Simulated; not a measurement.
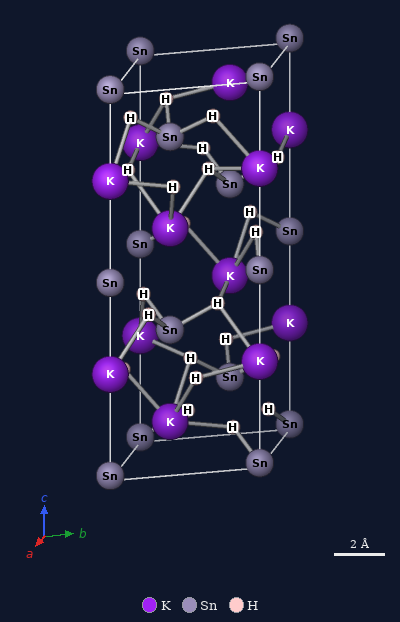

*The structure as given in the input (ball-and-stick view of the cell 3 times as large as that of the calculation, set on its symmetry axes, seen slightly off an axis).*

Geometry relaxation of KSnH3 (part 1 of 2)

The run: geometry relaxation of KSnH3 (R3c, 10 atoms in the cell). Method and program: DFT, PBEsol, plane waves, PAW, no spin polarisation.

The structure was built on a prototype by a generator; it need not be a known phase.

**Input file**
```yaml
crystal:
  lattice:
    - [3.18104696, 1.83657832, 5.34691786]
    - [-3.18104696, 1.83657832, 5.34691786]
    - [0.0, -3.67315664, 5.34691786]
  atoms:
    - { symbol: K, position: [0.72434211, 0.72434211, 0.72434211] }
    - { symbol: K, position: [0.22434211, 0.22434211, 0.22434211] }
    - { symbol: Sn, position: [0.9870835, 0.9870835, 0.9870835] }
    - { symbol: Sn, position: [0.4870835, 0.4870835, 0.4870835] }
    - { symbol: H, position: [0.75794767, 0.32719255, 0.17493517] }
    - { symbol: H, position: [0.17493517, 0.75794767, 0.32719255] }
    - { symbol: H, position: [0.32719255, 0.17493517, 0.75794767] }
    - { symbol: H, position: [0.82719255, 0.25794767, 0.67493517] }
    - { symbol: H, position: [0.25794767, 0.67493517, 0.82719255] }
    - { symbol: H, position: [0.67493517, 0.82719255, 0.25794767] }
kpoints:
  mp_grid: { grid: [4, 4, 4] }
hamiltonian:
  xc: pbesol
scf:
  occupations: { method: fermi_dirac, width: 0.03 }
relax:
  f_tol: 0.01
  cell: {}
  max_steps: 120
```

Run on 4 threads of Arm Neoverse N1, 54 GiB of memory available, shared host.

Launched with:
```bash
dft run input.yaml --threads 4 --pin off --max-ram 4608MiB --backend cpu --events-out ev --progress --plain --runs-dir out
```

**What the program printed**
```
Engine: dft, aarch64-unknown-linux-gnu
Pseudopotentials: kind: paw
Pseudopotential: K, paw, valence charge 9, recommended cutoff 420 eV (normal), K.paw
Pseudopotential: Sn, paw, valence charge 14, recommended cutoff 420 eV (normal), Sn.paw
Pseudopotential: H, paw, valence charge 1, recommended cutoff 420 eV (normal), H.paw
Functional definition: PBEsol
  exchange = pbesol_x
  correlation = pbesol_c
Crystal: 10 atoms, lattice volume = 187.428 Å³
Basis set: ecut = 420 eV, 3653 PW (Γ), exchange–correlation on 90×90×90 points (8 copies of the dense FFT grid, shifted against one another)
Bands: 36, of which v1, the nominal top of the filled ones, is band 26 counted from 1 (25 counted from 0)
Symmetry: 6 space group operations
Space group: R3c (ITA 161), of the structure as read, at distance tolerance 5.7e-5 Å
k-points: 13 of 64 (time reversal used)
Non-local potential: K, projectors of the file, l = 0: 3, l = 1: 2, l = 2: 2
Non-local potential: Sn, projectors of the file, l = 0: 2, l = 1: 2, l = 2: 2, l = 3: 2
Non-local potential: H, projectors of the file, l = 0: 2, l = 1: 1
PAW form: soft (Blöchl's): semilocal exchange-correlation on the pseudo side does not see the compensation charge
PAW frozen core: K, regenerated for the run's functional, and the local potential with it (the file was generated under x = pbe(κ = 0.804, μ = 0.2195149727645171), c = pbe(β = 0.06672455060314922))
PAW frozen core: Sn, regenerated for the run's functional, and the local potential with it (the file was generated under x = pbe(κ = 0.804, μ = 0.2195149727645171), c = pbe(β = 0.06672455060314922))
PAW one-centre angular grid: K, 110 points (default); XC on 64 Gauss nodes
PAW one-centre angular grid: Sn, 590 points (default); XC on 64 Gauss nodes
PAW one-centre angular grid: H, 110 points (default); XC on 64 Gauss nodes
Initial density: superposition of atomic densities (neutral atoms: chi_scale 0, normalization atom), corrected by the library's trained network
Initial wavefunctions: pseudopotential atomic-orbital guess
Functional: x = pbesol(κ = 0.804, μ = 0.12345679012345678), c = pbesol(β = 0.046)
SCF iter   1: F=—  HF=-15024.184655 eV  |F-HF|=—  |Δ(HF+E_count)|=         —  Δρ=6.76e-3  dr2=8.41e-2  ethr=1.77e-3  ⟨swp⟩=8.5  Hψ=2421  notcnv=0  defer=5
preconditioner: auto → LDOS  [metal: Δε(μ)=0.086 eV  Ē_g=7.540 eV  σ=0.030 eV  W_gap=0.48  n_scr=26 (ndim 8)  ℏωp=10.8 eV  f_vac=0.011  D(μ)=1.61/eV (n_scr^D=8)  β→1.0]
SCF iter   2: F=—  HF=-15024.161014 eV  |F-HF|=—  |Δ(HF+E_count)|=   2.36e-2  Δρ=1.82e-3  dr2=4.98e-3  ethr=1.62e-4  ⟨swp⟩=3.6  Hψ=984  notcnv=0  defer=51
preconditioner: auto → Kerker (q_TF=auto, 2.203 Å⁻¹)  [metal: Δε(μ)=0.045 eV  Ē_g=7.549 eV  σ=0.030 eV  W_gap=0.34  n_scr=26 (ndim 8)  ℏωp=10.8 eV  f_vac=0.008  D(μ)=1.51/eV (n_scr^D=8)  β→0.5]
SCF iter   3: F=—  HF=-15024.159120 eV  |F-HF|=—  |Δ(HF+E_count)|=   1.89e-3  Δρ=3.46e-4  dr2=2.59e-4  ethr=9.58e-6  ⟨swp⟩=2.0  Hψ=764  notcnv=0  defer=51
SCF iter   4: F=—  HF=-15024.159150 eV  |F-HF|=—  |Δ(HF+E_count)|=   2.99e-5  Δρ=1.38e-4  dr2=7.84e-5  ethr=4.98e-7  ⟨swp⟩=1.7  Hψ=629  notcnv=0  defer=51
SCF iter   5: F=—  HF=-15024.159218 eV  |F-HF|=—  |Δ(HF+E_count)|=   6.78e-5  Δρ=4.35e-5  dr2=1.05e-5  ethr=1.51e-7  ⟨swp⟩=2.0  Hψ=511  notcnv=0  defer=51
SCF iter   6: F=—  HF=-15024.159220 eV  |F-HF|=—  |Δ(HF+E_count)|=   2.10e-6  Δρ=1.69e-5  dr2=1.14e-6  ethr=2.03e-8  ⟨swp⟩=2.0  Hψ=523  notcnv=0  defer=51
SCF iter   7: F=—  HF=-15024.159221 eV  |F-HF|=—  |Δ(HF+E_count)|=   5.40e-7  Δρ=6.19e-6  dr2=1.20e-7  ethr=2.19e-9  ⟨swp⟩=2.0  Hψ=601  notcnv=0  defer=51
SCF iter   8: F=-15024.159221 eV  HF=-15024.159221 eV  |F-HF|=8.99e-10  |Δ(HF+E_count)|=   6.51e-8  Δρ=2.46e-6  dr2=1.39e-8  ethr=1.92e-10  ⟨swp⟩=4.6  Hψ=1371  notcnv=0
SCF 1 converged in 8 iterations: F = -15024.159221 eV  dr2 = 1.39e-8
  greatest PAW one-centre occupation: 0.992 electrons in one spin orbital (limit 2), on the Sn atom at site 2 (counted from 0), in its partial waves of l = 2
relax step   1: F+E_penalty+E_count = -15024.15922078 eV  Δ(F+E_penalty+E_count) = +0.000e0 eV  max|allowed force component| = 5.343e-1 eV/Å  Δτ_max = 0.0000 Å  P = -3.619 GPa  Ω = 187.428 Å³  (8 SCF iters, dr2 threshold 1.00e-7 eV, accepted)
Crystal: 10 atoms, lattice volume = 168.578 Å³
Basis set: ecut = 420 eV, 3287 PW (Γ), exchange–correlation on 90×90×90 points (8 copies of the dense FFT grid, shifted against one another)
Initial density: handed on by an earlier stage of this run
Initial wavefunctions: those handed on with the density
iter 1 solved again at ethr=4.27e-4 eV; its pass at ethr=3.10e-3 eV (dr2=2.22e-1 eV) is discarded
SCF iter   1: F=—  HF=-15025.028143 eV  |F-HF|=—  |Δ(HF+E_count)|=         —  Δρ=1.06e-2  dr2=2.21e-1  ethr=4.27e-4  ⟨swp⟩=2.2  Hψ=2798  notcnv=0
preconditioner: auto → Resta (q_TF=auto, 2.243 Å⁻¹)  ε∞=2.5  [insulator: Δε(μ)=0.175 eV  Ē_g=12.326 eV  σ=0.030 eV  W_gap=0.64  n_scr=26 (ndim 8)  ℏωp=15.1 eV  f_vac=0.000  D(μ)=0.72/eV (n_scr^D=0)  ε∞_Penn≈2.5]
SCF iter   2: F=—  HF=-15024.975412 eV  |F-HF|=—  |Δ(HF+E_count)|=   5.27e-2  Δρ=5.34e-3  dr2=5.41e-2  ethr=4.24e-4  ⟨swp⟩=2.9  Hψ=772  notcnv=0
SCF iter   3: F=—  HF=-15024.963119 eV  |F-HF|=—  |Δ(HF+E_count)|=   1.23e-2  Δρ=6.39e-4  dr2=8.08e-4  ethr=1.04e-4  ⟨swp⟩=3.5  Hψ=770  notcnv=0
SCF iter   4: F=—  HF=-15024.963322 eV  |F-HF|=—  |Δ(HF+E_count)|=   2.03e-4  Δρ=2.01e-4  dr2=8.46e-5  ethr=1.55e-6  ⟨swp⟩=2.0  Hψ=781  notcnv=0
SCF iter   5: F=—  HF=-15024.963380 eV  |F-HF|=—  |Δ(HF+E_count)|=   5.80e-5  Δρ=4.35e-5  dr2=4.53e-6  ethr=1.63e-7  ⟨swp⟩=2.0  Hψ=730  notcnv=0
SCF iter   6: F=-15024.963383 eV  HF=-15024.963383 eV  |F-HF|=2.35e-8  |Δ(HF+E_count)|=   3.22e-6  Δρ=1.20e-5  dr2=2.40e-7  ethr=1.92e-9  ⟨swp⟩=5.0  Hψ=1544  notcnv=0
SCF 2 converged in 6 iterations: F = -15024.963383 eV  dr2 = 2.40e-7
[... from here on the iterations of each SCF are left out, up to the last one ...]
relax step   2: F+E_penalty+E_count = -15024.96338346 eV  Δ(F+E_penalty+E_count) = -8.042e-1 eV  max|allowed force component| = 8.847e-1 eV/Å  Δτ_max = 0.1949 Å  P = -1.295 GPa  Ω = 168.578 Å³  energy of the carried Pulay correction = +7.141e-3 eV  (6 SCF iters, dr2 threshold 1.00e-6 eV, accepted)
Crystal: 10 atoms, lattice volume = 161.451 Å³
Basis set: ecut = 420 eV, 3173 PW (Γ), exchange–correlation on 90×90×90 points (8 copies of the dense FFT grid, shifted against one another)
preconditioner: auto → Resta (q_TF=auto, 2.259 Å⁻¹)  ε∞=2.5  [insulator: Δε(μ)=0.853 eV  Ē_g=12.832 eV  σ=0.030 eV  W_gap=1.00  n_scr=26 (ndim 8)  ℏωp=15.5 eV  f_vac=0.005  D(μ)=0.00/eV (n_scr^D=0)  ε∞_Penn≈2.5]
SCF 3 converged in 6 iterations: F = -15025.255041 eV  dr2 = 2.53e-7
relax step   3: F+E_penalty+E_count = -15025.25504056 eV  Δ(F+E_penalty+E_count) = -2.917e-1 eV  max|allowed force component| = 9.477e-1 eV/Å  Δτ_max = 0.1957 Å  P = +4.173 GPa  Ω = 161.451 Å³  energy of the carried Pulay correction = +1.004e-2 eV  (6 SCF iters, dr2 threshold 1.00e-6 eV, accepted)
Crystal: 10 atoms, lattice volume = 170.933 Å³
Basis set: ecut = 420 eV, 3341 PW (Γ), exchange–correlation on 90×90×90 points (8 copies of the dense FFT grid, shifted against one another)
preconditioner: auto → Resta (q_TF=auto, 2.237 Å⁻¹)  ε∞=2.4  [insulator: Δε(μ)=0.420 eV  Ē_g=12.559 eV  σ=0.030 eV  W_gap=1.00  n_scr=26 (ndim 8)  ℏωp=15.0 eV  f_vac=0.027  D(μ)=0.00/eV (n_scr^D=0)  ε∞_Penn≈2.4]
SCF 4 converged in 6 iterations: F = -15025.423895 eV  dr2 = 7.36e-8
relax step   4: F+E_penalty+E_count = -15025.42389547 eV  Δ(F+E_penalty+E_count) = -1.689e-1 eV  max|allowed force component| = 4.354e-1 eV/Å  Δτ_max = 0.0742 Å  P = +0.153 GPa  Ω = 170.933 Å³  energy of the carried Pulay correction = +6.207e-3 eV  (6 SCF iters, dr2 threshold 1.00e-6 eV, accepted)
Crystal: 10 atoms, lattice volume = 177.578 Å³
Basis set: ecut = 420 eV, 3473 PW (Γ), exchange–correlation on 90×90×90 points (8 copies of the dense FFT grid, shifted against one another)
preconditioner: auto → Resta (q_TF=auto, 2.223 Å⁻¹)  ε∞=2.4  [insulator: Δε(μ)=1.023 eV  Ē_g=12.592 eV  σ=0.030 eV  W_gap=1.00  n_scr=26 (ndim 8)  ℏωp=14.7 eV  f_vac=0.029  D(μ)=0.00/eV (n_scr^D=0)  ε∞_Penn≈2.4]
SCF 5 converged in 6 iterations: F = -15025.557371 eV  dr2 = 5.69e-8
relax step   5: F+E_penalty+E_count = -15025.55737068 eV  Δ(F+E_penalty+E_count) = -1.335e-1 eV  max|allowed force component| = 1.901e-1 eV/Å  Δτ_max = 0.1001 Å  P = +0.540 GPa  Ω = 177.578 Å³  energy of the carried Pulay correction = +3.639e-3 eV  (6 SCF iters, dr2 threshold 1.00e-6 eV, accepted)
Crystal: 10 atoms, lattice volume = 184.805 Å³
Basis set: ecut = 420 eV, 3605 PW (Γ), exchange–correlation on 90×90×90 points (8 copies of the dense FFT grid, shifted against one another)
preconditioner: auto → Resta (q_TF=auto, 2.209 Å⁻¹)  ε∞=2.3  [insulator: Δε(μ)=1.436 eV  Ē_g=12.599 eV  σ=0.030 eV  W_gap=1.00  n_scr=26 (ndim 8)  ℏωp=14.5 eV  f_vac=0.037  D(μ)=0.00/eV (n_scr^D=0)  ε∞_Penn≈2.3]
SCF 6 converged in 6 iterations: F = -15025.616945 eV  dr2 = 1.03e-7
relax step   6: F+E_penalty+E_count = -15025.61694471 eV  Δ(F+E_penalty+E_count) = -5.957e-2 eV  max|allowed force component| = 3.627e-1 eV/Å  Δτ_max = 0.1283 Å  P = +0.708 GPa  Ω = 184.805 Å³  energy of the carried Pulay correction = +9.501e-4 eV  (6 SCF iters, dr2 threshold 1.00e-6 eV, accepted)
Crystal: 10 atoms, lattice volume = 185.814 Å³
Basis set: ecut = 420 eV, 3641 PW (Γ), exchange–correlation on 90×90×90 points (8 copies of the dense FFT grid, shifted against one another)
preconditioner: auto → Resta (q_TF=auto, 2.207 Å⁻¹)  ε∞=2.3  [insulator: Δε(μ)=1.440 eV  Ē_g=12.552 eV  σ=0.030 eV  W_gap=1.00  n_scr=26 (ndim 8)  ℏωp=14.4 eV  f_vac=0.030  D(μ)=0.00/eV (n_scr^D=0)  ε∞_Penn≈2.3]
SCF 7 converged in 5 iterations: F = -15025.662913 eV  dr2 = 7.87e-7
relax step   7: F+E_penalty+E_count = -15025.66291316 eV  Δ(F+E_penalty+E_count) = -4.597e-2 eV  max|allowed force component| = 2.221e-1 eV/Å  Δτ_max = 0.0989 Å  P = +0.376 GPa  Ω = 185.814 Å³  energy of the carried Pulay correction = +5.830e-4 eV  (5 SCF iters, dr2 threshold 1.00e-6 eV, accepted)
Crystal: 10 atoms, lattice volume = 187.565 Å³
Basis set: ecut = 420 eV, 3699 PW (Γ), exchange–correlation on 90×90×90 points (8 copies of the dense FFT grid, shifted against one another)
preconditioner: auto → Resta (q_TF=auto, 2.203 Å⁻¹)  ε∞=2.3  [insulator: Δε(μ)=1.810 eV  Ē_g=12.492 eV  σ=0.030 eV  W_gap=1.00  n_scr=32 (ndim 8)  ℏωp=14.3 eV  f_vac=0.027  D(μ)=0.00/eV (n_scr^D=0)  ε∞_Penn≈2.3]
SCF 8 converged in 6 iterations: F = -15025.701691 eV  dr2 = 3.66e-7
relax step   8: F+E_penalty+E_count = -15025.70169087 eV  Δ(F+E_penalty+E_count) = -3.878e-2 eV  max|allowed force component| = 3.481e-1 eV/Å  Δτ_max = 0.1994 Å  P = -0.070 GPa  Ω = 187.565 Å³  energy of the carried Pulay correction = -4.934e-5 eV  (6 SCF iters, dr2 threshold 1.00e-6 eV, accepted)
Crystal: 10 atoms, lattice volume = 188.686 Å³
Basis set: ecut = 420 eV, 3687 PW (Γ), exchange–correlation on 90×90×90 points (8 copies of the dense FFT grid, shifted against one another)
preconditioner: auto → Resta (q_TF=auto, 2.201 Å⁻¹)  ε∞=2.3  [insulator: Δε(μ)=1.651 eV  Ē_g=12.354 eV  σ=0.030 eV  W_gap=1.00  n_scr=32 (ndim 8)  ℏωp=14.3 eV  f_vac=0.017  D(μ)=0.00/eV (n_scr^D=0)  ε∞_Penn≈2.3]
SCF 9 converged in 6 iterations: F = -15025.628891 eV  dr2 = 2.20e-7
relax step   9: F+E_penalty+E_count = -15025.62889096 eV  Δ(F+E_penalty+E_count) = +7.280e-2 eV  max|allowed force component| = 4.247e-1 eV/Å  Δτ_max = 0.1952 Å  P = -0.846 GPa  Ω = 188.686 Å³  energy of the carried Pulay correction = -4.509e-4 eV  (6 SCF iters, dr2 threshold 1.00e-6 eV, rejected (line search))
Crystal: 10 atoms, lattice volume = 193.567 Å³
Basis set: ecut = 420 eV, 3785 PW (Γ), exchange–correlation on 90×90×90 points (8 copies of the dense FFT grid, shifted against one another)
preconditioner: auto → Resta (q_TF=auto, 2.192 Å⁻¹)  ε∞=2.3  [insulator: Δε(μ)=1.962 eV  Ē_g=12.418 eV  σ=0.030 eV  W_gap=1.00  n_scr=32 (ndim 8)  ℏωp=14.1 eV  f_vac=0.028  D(μ)=0.00/eV (n_scr^D=0)  ε∞_Penn≈2.3]
SCF 10 converged in 9 iterations: F = -15025.732610 eV  dr2 = 2.83e-11
relax step  10: F+E_penalty+E_count = -15025.73261046 eV  Δ(F+E_penalty+E_count) = -3.092e-2 eV  max|allowed force component| = 3.339e-2 eV/Å  Δτ_max = 0.0976 Å  P = -0.164 GPa  Ω = 193.567 Å³  energy of the carried Pulay correction = -2.173e-3 eV  (9 SCF iters, accepted)
Crystal: 10 atoms, lattice volume = 192.622 Å³
Basis set: ecut = 420 eV, 3777 PW (Γ), exchange–correlation on 90×90×90 points (8 copies of the dense FFT grid, shifted against one another)
preconditioner: auto → Resta (q_TF=auto, 2.193 Å⁻¹)  ε∞=2.3  [insulator: Δε(μ)=1.935 eV  Ē_g=12.431 eV  σ=0.030 eV  W_gap=1.00  n_scr=32 (ndim 8)  ℏωp=14.2 eV  f_vac=0.022  D(μ)=0.00/eV (n_scr^D=0)  ε∞_Penn≈2.3]
SCF 11 converged in 6 iterations: F = -15025.738462 eV  dr2 = 1.57e-8
relax step  11: F+E_penalty+E_count = -15025.73846238 eV  Δ(F+E_penalty+E_count) = -5.852e-3 eV  max|allowed force component| = 2.536e-2 eV/Å  Δτ_max = 0.0647 Å  P = -0.035 GPa  Ω = 192.622 Å³  energy of the carried Pulay correction = -1.843e-3 eV  (6 SCF iters, dr2 threshold 2.06e-7 eV, accepted)
Crystal: 10 atoms, lattice volume = 192.405 Å³
preconditioner: auto → Resta (q_TF=auto, 2.194 Å⁻¹)  ε∞=2.3  [insulator: Δε(μ)=1.945 eV  Ē_g=12.427 eV  σ=0.030 eV  W_gap=1.00  n_scr=32 (ndim 8)  ℏωp=14.2 eV  f_vac=0.021  D(μ)=0.00/eV (n_scr^D=0)  ε∞_Penn≈2.3]
SCF 12 converged in 5 iterations: F = -15025.738993 eV  dr2 = 1.35e-8
relax step  12: F+E_penalty+E_count = -15025.73899303 eV  Δ(F+E_penalty+E_count) = -5.307e-4 eV  max|allowed force component| = 3.661e-3 eV/Å  Δτ_max = 0.0130 Å  P = +0.011 GPa  Ω = 192.405 Å³  energy of the carried Pulay correction = -1.767e-3 eV  (5 SCF iters, dr2 threshold 4.02e-8 eV, accepted)
Initial wavefunctions: pseudopotential atomic-orbital guess (no wavefunctions were taken with the density)
preconditioner: auto → Resta (q_TF=auto, 2.194 Å⁻¹)  ε∞=2.3  [insulator: Δε(μ)=1.946 eV  Ē_g=12.426 eV  σ=0.030 eV  W_gap=1.00  n_scr=32 (ndim 8)  ℏωp=14.2 eV  f_vac=0.021  D(μ)=0.00/eV (n_scr^D=0)  ε∞_Penn≈2.3]
SCF 13 converged in 6 iterations: F = -15025.746502 eV  dr2 = 5.48e-12
relax step  13: F+E_penalty+E_count = -15025.74650223 eV  Δ(F+E_penalty+E_count) = -7.509e-3 eV  max|allowed force component| = 2.182e-3 eV/Å  Δτ_max = 0.0000 Å  P = +0.039 GPa  Ω = 192.405 Å³  stress off target by 6.93e-2 GPa  SCF on the basis re-selected at this cell (its energy is not comparable with the rows above)  (6 SCF iters)
basis re-selected at this cell: Δ(F+E_penalty+E_count) = -7.509e-3 eV, ΔP = +0.028 GPa vs the last step (what re-selecting the basis moved, of the pressure what is left beyond the Pulay correction that the steps carried, after the strain that the cell walked since its last selection, with what the two solves' SCF thresholds leave and, on support functions, any second-order correction that the steps lacked; it is no measure of the basis error at this ecutwfc). This SCF's stress stands 6.93e-2 GPa from its target on what of the cell is left free (relax.cell.stress_tol is 5.00e-2 GPa) and its largest allowed force component is 2.18e-3 eV/Å (relax.f_tol is 1.00e-2 eV/Å): not within both, so this SCF does not close the relaxation
Crystal: 10 atoms, lattice volume = 193.300 Å³
Basis set: ecut = 420 eV, 3789 PW (Γ), exchange–correlation on 90×90×90 points (8 copies of the dense FFT grid, shifted against one another)
preconditioner: auto → Resta (q_TF=auto, 2.192 Å⁻¹)  ε∞=2.3  [insulator: Δε(μ)=1.972 eV  Ē_g=12.421 eV  σ=0.030 eV  W_gap=1.00  n_scr=32 (ndim 8)  ℏωp=14.1 eV  f_vac=0.023  D(μ)=0.00/eV (n_scr^D=0)  ε∞_Penn≈2.3]
SCF 14 converged in 6 iterations: F = -15025.746532 eV  dr2 = 7.00e-10
relax step  14: F+E_penalty+E_count = -15025.74653204 eV  Δ(F+E_penalty+E_count) = -2.981e-5 eV  max|allowed force component| = 3.095e-3 eV/Å  Δτ_max = 0.0109 Å  P = +0.003 GPa  Ω = 193.300 Å³  energy of the carried Pulay correction = -3.308e-4 eV  (6 SCF iters, dr2 threshold 1.20e-8 eV, accepted)
Crystal: 10 atoms, lattice volume = 193.792 Å³
Basis set: ecut = 420 eV, 3813 PW (Γ), exchange–correlation on 90×90×90 points (8 copies of the dense FFT grid, shifted against one another)
preconditioner: auto → Resta (q_TF=auto, 2.191 Å⁻¹)  ε∞=2.3  [insulator: Δε(μ)=1.987 eV  Ē_g=12.417 eV  σ=0.030 eV  W_gap=1.00  n_scr=32 (ndim 8)  ℏωp=14.1 eV  f_vac=0.023  D(μ)=0.00/eV (n_scr^D=0)  ε∞_Penn≈2.3]
SCF 15 converged in 7 iterations: F = -15025.746433 eV  dr2 = 4.00e-11
relax step  15: F+E_penalty+E_count = -15025.74643299 eV  Δ(F+E_penalty+E_count) = +9.905e-5 eV  max|allowed force component| = 2.338e-3 eV/Å  Δτ_max = 0.0114 Å  P = -0.004 GPa  Ω = 193.792 Å³  energy of the carried Pulay correction = -5.153e-4 eV  (7 SCF iters, accepted)
iter 1 solved again at ethr=2.57e-7 eV; its pass at ethr=3.10e-3 eV (dr2=1.34e-4 eV) is discarded
SCF iter   1: F=—  HF=-15025.746938 eV  |F-HF|=—  |Δ(HF+E_count)|=         —  Δρ=4.86e-5  dr2=1.45e-7  ethr=2.57e-7  ⟨swp⟩=3.3  Hψ=3734  notcnv=0
preconditioner: auto → Resta (q_TF=auto, 2.191 Å⁻¹)  ε∞=2.3  [insulator: Δε(μ)=1.985 eV  Ē_g=12.415 eV  σ=0.030 eV  W_gap=1.00  n_scr=32 (ndim 8)  ℏωp=14.1 eV  f_vac=0.022  D(μ)=0.00/eV (n_scr^D=0)  ε∞_Penn≈2.3]
SCF iter   2: F=—  HF=-15025.746931 eV  |F-HF|=—  |Δ(HF+E_count)|=   7.24e-6  Δρ=2.43e-5  dr2=3.19e-8  ethr=2.78e-10  ⟨swp⟩=2.9  Hψ=905  notcnv=0
SCF iter   3: F=—  HF=-15025.746950 eV  |F-HF|=—  |Δ(HF+E_count)|=   1.91e-5  Δρ=3.51e-6  dr2=1.48e-9  ethr=6.13e-11  ⟨swp⟩=2.0  Hψ=650  notcnv=0
SCF iter   4: F=-15025.746950 eV  HF=-15025.746950 eV  |F-HF|=9.82e-11  |Δ(HF+E_count)|=   3.69e-7  Δρ=2.45e-7  dr2=6.54e-11  ethr=1.00e-12  ⟨swp⟩=3.7  Hψ=1848  notcnv=0
SCF 16 converged in 4 iterations: F = -15025.746950 eV  dr2 = 6.54e-11
relax step  16: F+E_penalty+E_count = -15025.74695007 eV  Δ(F+E_penalty+E_count) = -5.171e-4 eV  max|allowed force component| = 2.370e-3 eV/Å  Δτ_max = 0.0000 Å  P = -0.005 GPa  Ω = 193.792 Å³  stress off target by 6.95e-3 GPa  SCF on the basis re-selected at this cell (its energy is not comparable with the rows above)  (4 SCF iters)
```

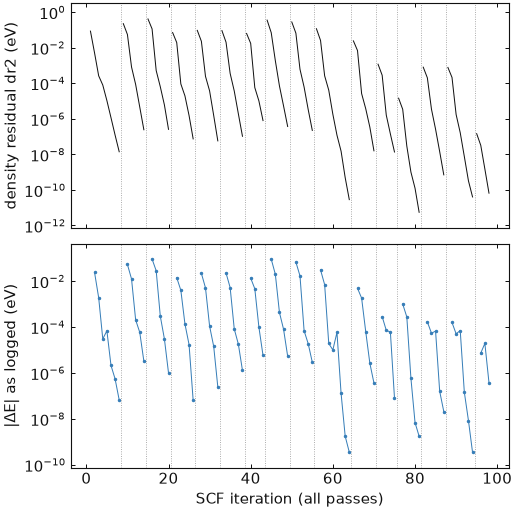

*Convergence of the self-consistent field: density residual dr2 and size of the energy change against the SCF iteration. The dotted lines part the SCF passes of the relaxation: geometry steps, rejected trials and re-solves on a re-selected basis.*

The 16 passes take 4 to 9 iterations each, 98 in all.

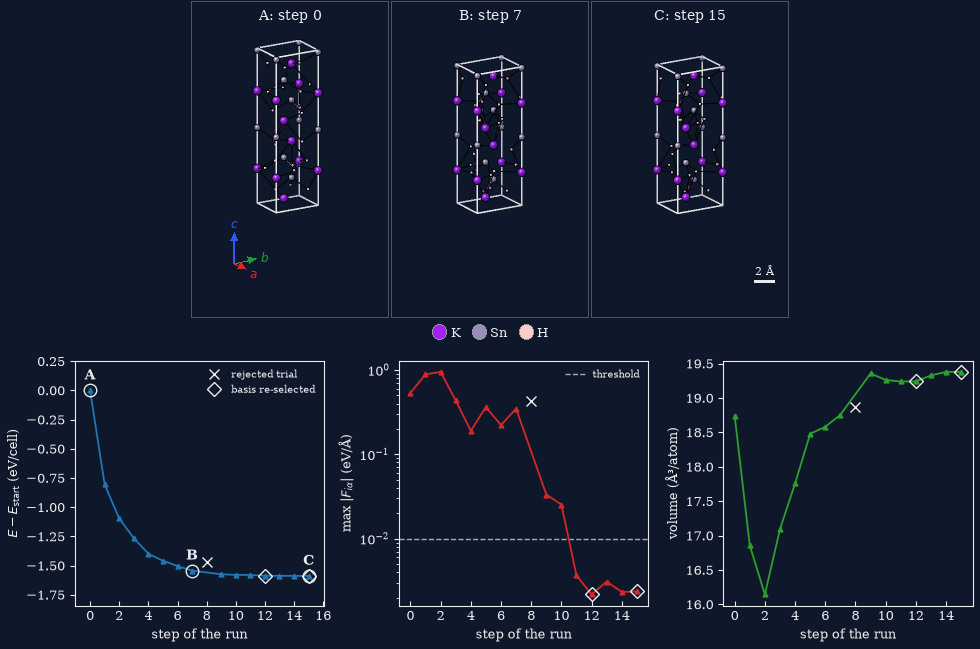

*Frames of the relaxation (ball-and-stick view of the cell 3 times as large as that of the calculation, set on its symmetry axes, seen slightly off an axis) above the curves, on which the letters mark them (the first geometry is step 0 here and step 1 in the log).*

Cost: the PBEsol relaxation behind this (10 atoms in its input) needed 50 s of wall time on 4 threads of Arm Neoverse N1. The machine was shared, so the time is rough. The program was a development build.
